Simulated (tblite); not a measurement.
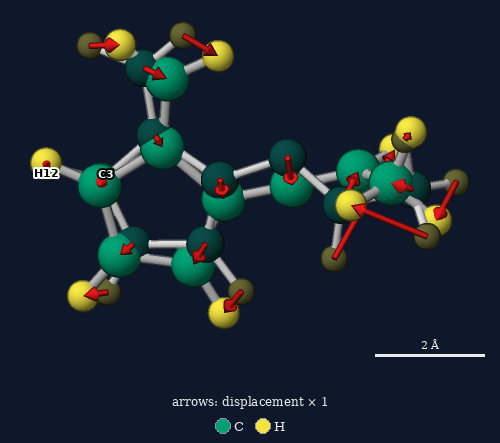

A relaxation of C$_{9}$H$_{9}$ (multiplicity 2). The starting structure is drawn faded, the final one solid; red arrows show the displacements, at their true length. The two geometries are superimposed by the best rigid fit.

The picture is a ball-and-stick view, seen at a tilt.

These are results of tblite 0.8.0, GFN2-xTB geometry optimisation, gas phase, not measurements. 

Question: Atoms of which element are displaced furthest, and by how much?

Answer: Hydrogen: up to 2.44 Å, against 0.86 Å for carbon.

Question: What did the optimiser do to the structure, and how much energy did it gain?

Answer: Over 167 geometry steps the energy falls by 1.718 eV. The largest move after the best rigid fit is that of an H atom, 2.44 Å. Largest moves by element: H 2.44 Å, C 0.86 Å. Among the contacts that change: C–C 1.467 → 1.320 Å, C–C 1.325 → 1.433 Å, C–C 1.450 → 1.385 Å, C–C 1.324 → 1.387 Å. Among the angles between lasting bonds that change: C–C–C 118.8° → 178.7°, C–C–H 115.7° → 121.3°, C–C–H 122.0° → 127.0°. Among other motions, torsion angles change about C–C by about 135°.

The GFN2-xTB geometry optimisation behind this (18 atoms in its input) needed 0.96 s on one thread of Arm Neoverse V2, with a peak memory of 0.18 GiB. The host was shared with other jobs, which can slow a run.
